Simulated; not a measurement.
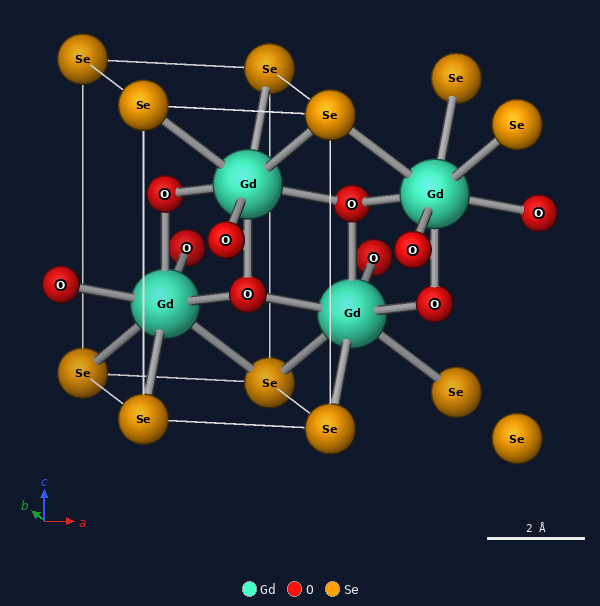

**Figure 1.** The structure (ball-and-stick view of the cell of the calculation, repeated 2 × 1 × 1, seen slightly off an axis; bonded neighbours outside the cell are drawn too). An atom can appear more than once, as a periodic image.

**Single-point calculation of Gd$_{2}$SeO$_{2}$**

System: Gd$_{2}$SeO$_{2}$ (P-3m1, 5 atoms in the cell).
Method: DFT PBEsol, scalar-relativistic, plane waves, PAW, spin-polarised.

The structure was built on a prototype by a generator; it need not be a known phase. Figures and captions count atoms from 1; the log counts them from 0 in places.

## Input
```yaml
crystal:
  lattice:
    - [3.9357573, 0.0, 0.0]
    - [-1.96787865, 3.40846581, 0.0]
    - [0.0, 0.0, 6.70354673]
  atoms:
    - { symbol: Gd, position: [0.3333333333, 0.6666666667, 0.28], spin: 7.0 }
    - { symbol: Gd, position: [0.6666666667, 0.3333333333, 0.72], spin: 7.0 }
    - { symbol: O, position: [0.3333333333, 0.6666666667, 0.63] }
    - { symbol: O, position: [0.6666666667, 0.3333333333, 0.37] }
    - { symbol: Se, position: [0.0, 0.0, 0.0] }
basis:
  ecutwfc: 420
kpoints:
  mp_grid: { grid: [6, 6, 4] }
hamiltonian:
  xc: pbesol
scf:
  occupations: { method: gaussian, width: 0.1 }
  lower_state_search: "off"
output:
  forces: true
  stress: true
  eigenvalues: true
  populations: true
  hubbard: { sites: [{ species: Gd, l: f }] }
magnetization:
  spin_polarized: true
```

Run on 8 threads of Arm Neoverse V1, 24 GiB of memory available, shared host.

Launched with:
```bash
dft run input.yaml --threads 8 --pin off --max-ram 14336MiB --backend cpu --events-out ev --progress --plain --runs-dir out
```

## The program's output
```
Gd: projections on atomic orbitals take those of the free atom [Kr 4d10] 4f7 5s2 5p6 5d1 6s2, of charge +0.00 (hamiltonian.pseudopotentials.projection_atoms); the dataset's partial waves leave at most 2.5e-4 of an orbital's norm unspanned inside its sphere
Engine: dft, aarch64-unknown-linux-gnu
Pseudopotentials: kind: paw
Pseudopotential: Gd, paw, valence charge 18, recommended cutoff 420 eV (normal), Gd.paw
Pseudopotential: O, paw, valence charge 6, recommended cutoff 420 eV (normal), O.paw
Pseudopotential: Se, paw, valence charge 16, recommended cutoff 420 eV (normal), Se.paw
Functional definition: PBEsol
  exchange = pbesol_x
  correlation = pbesol_c
Crystal: 5 atoms, lattice volume = 89.927 Å³
Basis set: ecut = 420 eV, 1775 PW (Γ), exchange–correlation on 54×54×90 points (8 copies of the dense FFT grid, shifted against one another)
Bands: 47, of which v1, the nominal top of the filled ones, is band 32 counted from 1 (31 counted from 0)
Symmetry: 12 space group operations
Space group: P-3m1 (ITA 164), of the structure as read, at distance tolerance 4.5e-5 Å
Magnetic group: BNS 164.85 (UNI 1315), of the structure as read, at distance tolerance 4.5e-5 Å
k-points: 24 of 144
Non-local potential: Gd, projectors of the file, l = 0: 3, l = 1: 2, l = 2: 2, l = 3: 3
Non-local potential: O, projectors of the file, l = 0: 2, l = 1: 2, l = 2: 1
Non-local potential: Se, projectors of the file, l = 0: 2, l = 1: 2, l = 2: 3, l = 3: 1
PAW form: soft (Blöchl's): semilocal exchange-correlation on the pseudo side does not see the compensation charge
PAW frozen core: Gd, regenerated for the run's functional, and the local potential with it (the file was generated under x = pbe(κ = 0.804, μ = 0.2195149727645171), c = pbe(β = 0.06672455060314922))
PAW frozen core: O, regenerated for the run's functional, and the local potential with it (the file was generated under x = pbe(κ = 0.804, μ = 0.2195149727645171), c = pbe(β = 0.06672455060314922))
PAW frozen core: Se, regenerated for the run's functional, and the local potential with it (the file was generated under x = pbe(κ = 0.804, μ = 0.2195149727645171), c = pbe(β = 0.06672455060314922))
PAW one-centre angular grid: Gd, 590 points (default); XC on 64 Gauss nodes
PAW one-centre angular grid: O, 110 points (default); XC on 64 Gauss nodes
PAW one-centre angular grid: Se, 590 points (default); XC on 64 Gauss nodes
Initial density: superposition of atomic densities (chi_scale 0.1, normalization cell, long waves kept (reshape's long-wave potential 0.19 eV rms))
Starting moments: Σ|m| = 14 μB on 2 of 5 sites
Initial wavefunctions: pseudopotential atomic-orbital guess
Functional: x = pbesol(κ = 0.804, μ = 0.12345679012345678), c = pbesol(β = 0.046)
SCF iter   1: F=—  HF=-25008.181420 eV  |F-HF|=—  |Δ(HF+E_count)|=         —  Δρ=2.25e-1 (↑2.25e-1 ↓1.40e-1)  dr2=4.00e1  dr2_m=2.15e1  M=12.769 μB ∫|m|=12.771 μB  β_m=0.60  ethr=3.10e-3  ⟨swp⟩=5.4  Hψ=7974  notcnv=0
Mixer restart at iter 1: flushing history
preconditioner: auto → Kerker (q_TF=auto, 2.578 Å⁻¹)  [metal: Δε(μ)=0.020 eV  Ē_g=11.153 eV  σ=0.100 eV  W_gap=0.11  n_scr=22 (ndim 8)  ℏωp=27.7 eV  f_vac=0.000  D(μ)=17.05/eV (n_scr^D=312)]
spin=Collinear: Kerker preconditioning applied to the charge; magnetization (m = ρ↑ − ρ↓) channel mixes plain (no charge-response kernel on spin).
SCF iter   2: F=—  HF=-25007.597656 eV  |F-HF|=—  |Δ(HF+E_count)|=   5.84e-1  Δρ=1.67e-1 (↑1.26e-1 ↓1.67e-1)  dr2=1.93e0  dr2_m=1.75e1  M=14.000 μB ∫|m|=14.089 μB  β_m=0.43  ethr=3.10e-3  ⟨swp⟩=3.5  Hψ=4843  notcnv=0  defer=216
Mixer restart at iter 2: flushing history
preconditioner: auto → Resta (q_TF=auto, 2.578 Å⁻¹)  ε∞=6.7  [insulator: Δε(μ)=1.573 eV  Ē_g=11.565 eV  σ=0.100 eV  W_gap=1.00  n_scr=22 (ndim 8)  ℏωp=27.7 eV  f_vac=0.000  D(μ)=0.00/eV (n_scr^D=0)  ε∞_Penn≈6.7]
spin=Collinear: Resta preconditioning applied to the charge; magnetization (m = ρ↑ − ρ↓) channel mixes plain (no charge-response kernel on spin).
SCF iter   3: F=—  HF=-25005.870203 eV  |F-HF|=—  |Δ(HF+E_count)|=    1.73e0  Δρ=1.03e-1 (↑7.44e-2 ↓1.03e-1)  dr2=1.32e0  dr2_m=6.24e0  M=14.000 μB ∫|m|=14.024 μB  β_m=0.82  ethr=3.01e-3  ⟨swp⟩=2.2  Hψ=3766  notcnv=0  defer=223
Mixer restart at iter 3: flushing history
SCF iter   4: F=—  HF=-25005.149705 eV  |F-HF|=—  |Δ(HF+E_count)|=   7.20e-1  Δρ=3.09e-2 (↑1.96e-2 ↓3.09e-2)  dr2=7.65e-1  dr2_m=3.47e-1  M=14.000 μB ∫|m|=14.000 μB  β_m=1.00  ethr=2.07e-3  ⟨swp⟩=2.5  Hψ=4035  notcnv=0  defer=223
SCF iter   5: F=—  HF=-25008.057966 eV  |F-HF|=—  |Δ(HF+E_count)|=    2.91e0  Δρ=8.36e-3 (↑6.84e-3 ↓8.36e-3)  dr2=2.09e-1  dr2_m=7.10e-3  M=14.000 μB ∫|m|=14.000 μB  β_m=0.30  ethr=1.20e-3  ⟨swp⟩=3.4  Hψ=4062  notcnv=0  defer=226
Mixer restart at iter 5: flushing history
spin-set hold released at iteration 5 (site moments contracting): the magnetisation degrees of freedom join the quasi-Newton model from the next iteration; the mixer history was flushed
SCF iter   6: F=—  HF=-25010.199939 eV  |F-HF|=—  |Δ(HF+E_count)|=    2.14e0  Δρ=6.09e-3 (↑5.18e-3 ↓6.09e-3)  dr2=1.32e-1  dr2_m=2.79e-3  M=14.000 μB ∫|m|=14.000 μB  β_m=0.65  ethr=3.27e-4  ⟨swp⟩=2.4  Hψ=3769  notcnv=0  defer=238
SCF iter   7: F=—  HF=-25012.250010 eV  |F-HF|=—  |Δ(HF+E_count)|=    2.05e0  Δρ=3.10e-3 (↑3.10e-3 ↓2.82e-3)  dr2=3.53e-2  dr2_m=8.72e-4  M=14.000 μB ∫|m|=14.007 μB  β_m=0.68  ethr=2.07e-4  ⟨swp⟩=2.6  Hψ=4142  notcnv=0  defer=238
SCF iter   8: F=—  HF=-25012.247426 eV  |F-HF|=—  |Δ(HF+E_count)|=   2.58e-3  Δρ=1.72e-3 (↑1.68e-3 ↓1.72e-3)  dr2=1.24e-2  dr2_m=1.23e-4  M=14.000 μB ∫|m|=14.003 μB  β_m=0.67  ethr=5.51e-5  ⟨swp⟩=2.1  Hψ=3438  notcnv=0  defer=238
SCF iter   9: F=—  HF=-25012.245657 eV  |F-HF|=—  |Δ(HF+E_count)|=   1.77e-3  Δρ=7.44e-4 (↑7.44e-4 ↓7.44e-4)  dr2=3.60e-3  dr2_m=2.75e-5  M=14.000 μB ∫|m|=14.006 μB  β_m=0.80  ethr=1.94e-5  ⟨swp⟩=2.0  Hψ=3365  notcnv=0  defer=238
SCF iter  10: F=—  HF=-25012.245863 eV  |F-HF|=—  |Δ(HF+E_count)|=   2.06e-4  Δρ=2.93e-4 (↑2.74e-4 ↓2.93e-4)  dr2=6.78e-4  dr2_m=3.90e-7  M=14.000 μB ∫|m|=14.005 μB  β_m=0.90  ethr=5.63e-6  ⟨swp⟩=2.3  Hψ=3148  notcnv=0  defer=236
SCF iter  11: F=—  HF=-25012.246097 eV  |F-HF|=—  |Δ(HF+E_count)|=   2.34e-4  Δρ=2.41e-4 (↑2.41e-4 ↓2.01e-4)  dr2=1.57e-4  dr2_m=7.50e-7  M=14.000 μB ∫|m|=14.006 μB  β_m=0.71  ethr=1.06e-6  ⟨swp⟩=2.0  Hψ=3180  notcnv=0  defer=236
SCF iter  12: F=—  HF=-25012.246055 eV  |F-HF|=—  |Δ(HF+E_count)|=   4.23e-5  Δρ=2.96e-5 (↑2.96e-5 ↓2.92e-5)  dr2=2.63e-6  dr2_m=1.25e-7  M=14.000 μB ∫|m|=14.006 μB  β_m=0.86  ethr=2.46e-7  ⟨swp⟩=2.5  Hψ=3249  notcnv=0  defer=236
SCF iter  13: F=—  HF=-25012.246143 eV  |F-HF|=—  |Δ(HF+E_count)|=   8.80e-5  Δρ=1.49e-5 (↑9.29e-6 ↓1.49e-5)  dr2=3.94e-7  dr2_m=2.47e-8  M=14.000 μB ∫|m|=14.006 μB  β_m=0.93  ethr=4.10e-9  ⟨swp⟩=2.0  Hψ=3544  notcnv=0  defer=235
SCF iter  14: F=—  HF=-25012.246143 eV  |F-HF|=—  |Δ(HF+E_count)|=   3.42e-7  Δρ=4.68e-6 (↑4.68e-6 ↓3.76e-6)  dr2=5.33e-8  dr2_m=1.77e-9  M=14.000 μB ∫|m|=14.006 μB  β_m=0.81  ethr=1.56e-10  ⟨swp⟩=12.8  Hψ=12367  notcnv=0
iter 15 met the thresholds in force, and the SCF goes on: an eigenvalue changes by 0.13 meV, over its tolerance of 0.06 meV (output.eigenvalues, Limitations)
SCF iter  15: F=-25012.246143 eV  HF=-25012.246143 eV  |F-HF|=4.36e-9  |Δ(HF+E_count)|=   2.88e-8  Δρ=1.65e-6 (↑1.39e-6 ↓1.65e-6)  dr2=8.46e-9  dr2_m=2.82e-10  M=14.000 μB ∫|m|=14.006 μB  β_m=0.91  ethr=8.33e-11  ⟨swp⟩=5.2  Hψ=7612  notcnv=0
SCF iter  16: F=-25012.246143 eV  HF=-25012.246143 eV  |F-HF|=3.64e-10  |Δ(HF+E_count)|=   7.02e-9  Δρ=4.85e-7 (↑4.21e-7 ↓4.85e-7)  dr2=7.84e-10  dr2_m=2.15e-11  M=14.000 μB ∫|m|=14.006 μB  ethr=1.32e-11  ⟨swp⟩=2.4  Hψ=6181  notcnv=0
SCF 1 converged in 16 iterations: F = -25012.246143 eV  dr2 = 7.84e-10
  greatest PAW one-centre occupation: 1.000 electrons in one spin orbital (limit 2), on the Se atom at site 4 (counted from 0), in its partial waves of l = 2
```

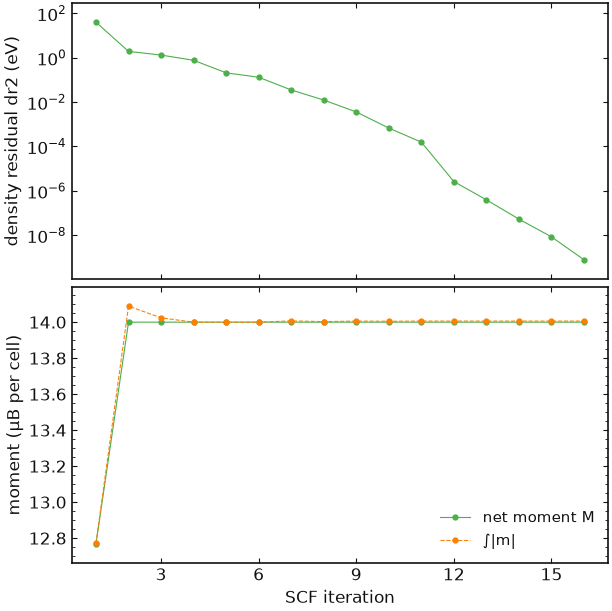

**Figure 2.** Convergence of the self-consistent field: density residual dr2 and magnetic moment against the SCF iteration. The residual falls at every step. The net moment goes from 12.8 to 14.0 μB per cell.

```
SCF converged after 16 iterations
an eigenvalue changed by more than its tolerance at an iteration that met the thresholds in force, so the SCF went on 1 time: the last check found none over its tolerance
Magnetization: 14.0000 μB (39.0000 up, 25.0000 down)
Absolute magnetization: 14.0060 μB (∫|ρ↑−ρ↓|, with the PAW one-centre terms)
Spin contamination: 0.0148 ħ² per cell (⟨S²⟩ above its minimum at these occupations)
Per-site moments (μB) at R_I (Å): [(6.803829245288208, 0.9678245591437501), (6.803829245288208, 0.96782455914375), (0.006997569372301589, 0.9678245591437501), (0.006997569372301687, 0.96782455914375), (0.005756063216141184, 1.2157557168218973)]
Free energy (F): -25012.246143 eV
Harris-Foulkes:  -25012.246143 eV  (|F-HF|=3.64e-10)
Internal energy: -25012.246143 eV  (E = F + TS)
E sigma→0 (E₀):  -25012.246143 eV
Fermi energy:    12.311048 eV
--- Per-component energies (eV) ---
  E_band       = -309.561216
  E_kinetic    = 1275.969857
  E_local      = -6720.235183  (includes V_loc(G=0)·N_el)
  E_nonlocal   = 86.836431
  E_hartree    = 2952.783005
  E_xc         = -715.746656
  E_vxc        = -794.378141  (∫ρ·V_xc dr)
  E_paw        = -14865.360724  (= ΣΔE_a)
  E_vpaw       = -63.325489  (= ΣTr[D̂ρ^β])
  E_aug_tail   = 0.004258  (compensation charges beyond the density's cutoff)
  E_ewald      = -7028.898498
  E_core_change = 2.401368  (= ΣΔE_core)
  E_smearing   = -0.000000  (= −TS)
  E_closure    = -0.000000  (closes the sum)
  Σ components = -25012.246143   (vs F -25012.246143, Δ=0.00e0)
--- Forces (eV/Å), atoms counted from 1 ---
  atom   1  Gd     0.00000000    -0.00000000     1.27667999
  atom   2  Gd     0.00000000     0.00000000    -1.27667999
  atom   3  O      0.00000000    -0.00000000    -0.06149020
  atom   4  O      0.00000000     0.00000000     0.06149020
  atom   5  Se     0.00000000     0.00000000     0.00000000
  max |Σ_I F_I| component: 2.22e-16 eV/Å
--- Stress (GPa, compression-positive) ---
       -5.296412       0.000000       0.000000
        0.000000      -5.296412       0.000000
        0.000000       0.000000      -2.087170
  P = ⅓ Tr σ = -4.2267 GPa (-42.267 kbar)
--- Band table (eV; the first three rows and the last of 48) ---
  k-point 0 ↑: bands = ["-34.6575", "-34.6575", "-34.6547", "-34.6435", "-34.6435", "-32.0746", "-32.0442", "-10.0784", "-9.4439", "-9.4439", "-9.3857", "-9.3780", "-9.3780", "-5.1358", "-5.1170", "-0.3026", "7.6096", "7.8002", "7.8002", "7.8964", "7.9707", "7.9707", "8.3139", "8.3670", "8.3670", "8.4352", "8.4489", "8.4489", "8.4845", "8.4877", "8.6370", "8.6370", "8.6696", "8.8202", "8.8202", "9.0335", "11.0700", "11.3219", "11.3219", "14.1705", "15.0093", "15.0093", "15.5069", "16.7477", "16.7477", "16.9963", "17.7921"]
  k-point 1 ↑: bands = ["-34.6575", "-34.6575", "-34.6547", "-34.6435", "-34.6435", "-32.0734", "-32.0454", "-10.0415", "-9.4426", "-9.4426", "-9.4385", "-9.3792", "-9.3792", "-5.1385", "-5.0702", "-0.3600", "7.6453", "7.7563", "7.7563", "7.9630", "7.9955", "7.9955", "8.2864", "8.3755", "8.3755", "8.4318", "8.4563", "8.4563", "8.4846", "8.4875", "8.5476", "8.5476", "8.5644", "8.9034", "8.9034", "9.3158", "10.6604", "11.3800", "11.3800", "14.3882", "15.2028", "15.2028", "15.8629", "16.3835", "16.3835", "17.0617", "17.6912"]
  k-point 2 ↑: bands = ["-34.6575", "-34.6575", "-34.6547", "-34.6435", "-34.6435", "-32.0720", "-32.0468", "-9.9974", "-9.4983", "-9.4413", "-9.4413", "-9.3805", "-9.3805", "-5.1379", "-5.0262", "-0.4176", "7.6600", "7.7196", "7.7196", "8.0131", "8.0131", "8.1173", "8.1883", "8.3896", "8.3896", "8.4285", "8.4727", "8.4727", "8.4761", "8.4761", "8.4848", "8.4873", "8.5037", "8.9520", "8.9520", "9.9111", "9.9302", "11.4445", "11.4445", "14.6296", "15.4867", "15.4867", "15.9895", "15.9895", "16.0798", "17.3543", "17.5465"]
  k-point 23 ↓: bands = ["-34.6576", "-34.6576", "-34.6544", "-34.6435", "-34.6435", "-29.0109", "-29.0109", "-8.4577", "-8.4577", "-7.5678", "-7.4905", "-7.2738", "-7.2738", "-3.9168", "-3.9168", "0.0927", "7.6806", "7.6806", "8.3569", "9.0210", "9.0210", "9.3755", "9.9581", "10.1346", "10.1346", "13.4757", "13.5317", "13.5317", "13.5676", "13.6210", "13.6210", "13.6540", "13.6540", "13.6690", "13.7049", "13.8182", "13.8182", "13.8810", "13.8810", "15.2961", "15.7872", "17.2284", "17.2284", "18.3324", "18.4545", "18.4545", "18.9960"]
--- Löwdin populations: 5 sites ---
  site symbol       q [e]    m [muB]
     0     Gd     17.1860     6.9715
     1     Gd     17.1860     6.9715
     2      O      6.5959     0.0186
     3      O      6.5959     0.0186
     4     Se     16.3328     0.0164
  spilling = 0.001616 (of n_electrons = 64.000000)
--- Occupation matrices: 2 shells (Löwdin-built; ε = 2.00e-2, provisional) ---
  Gd0 f_4F: site group C3v (3m)
  Gd0 f_4F up     Tr n = 6.9937  λ = 0.997 0.999 0.999 0.999 0.999 0.999 1.000  [7× z3 0.14 E(0.57)]
  Gd0 f_4F dn     Tr n = 0.1347  λ = 0.013 0.015 0.015 0.015 0.020 0.020 0.036  [7× z3 0.14 E(0.57)]
  Gd1 f_4F: site group C3v (3m)
  Gd1 f_4F up     Tr n = 6.9937  λ = 0.997 0.999 0.999 0.999 0.999 0.999 1.000  [7× z3 0.14 E(0.57)]
  Gd1 f_4F dn     Tr n = 0.1347  λ = 0.013 0.015 0.015 0.015 0.020 0.020 0.036  [7× z3 0.14 E(0.57)]
  Tr n, λ and their labels are of the run-group-symmetrised matrices; stabiliser: 12 of 24 elements of G0×{1,Θ} (closed), max defect 1.4e-15 at τ = 4.2e-3
```

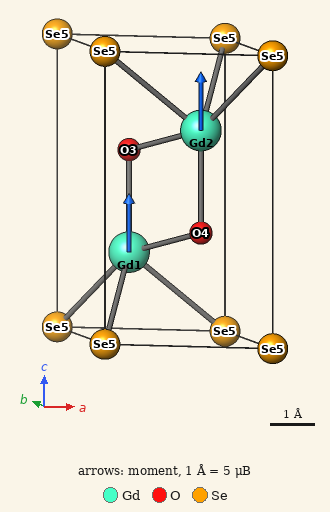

**Figure 3.** Magnetic moments of the sites as blue arrows (ball-and-stick view of the cell of the calculation, seen slightly off an axis; atoms are numbered from 1 in the order of the input); small moments hardly show. The run is collinear, so the axis drawn is arbitrary. Site moments: Gd1, Gd2 (6.80 μB). They are counted near the atoms and needn't add up to the moment of the cell.

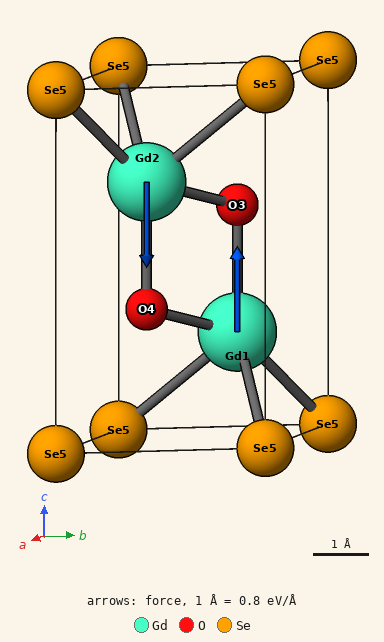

**Figure 4.** Forces on the atoms as blue arrows (ball-and-stick view of the cell of the calculation, seen slightly off an axis; atoms are numbered from 1 in the order of the input); the smallest are left out. The largest act on Gd1, Gd2 (1.28 eV/Å). The geometry is not a stationary point of this energy.

## Key numbers

| quantity | value |
| --- | --- |
| outcome | converged |
| space group (tolerance 0.01 Å) | P-3m1 (164) |
| electrons treated | 64 |
| free energy | −25012.2461 eV |
| Fermi energy | 12.311 eV |
| gap on the k-point mesh | 1.73 eV |
| net moment of the cell | 14.00 μB |
| integrated absolute moment | 14.01 μB |
| pressure | −4.23 GPa |
| largest force (length of the vector) | 1.277 eV/Å |
| wall time | 3.8 s (CPU time 25 s) |
| peak memory | 0.65 GiB |

## Notes

The electronic state found may not be the lowest one. Semilocal DFT without U tends to delocalise the f electrons of such compounds and to underestimate the gap.
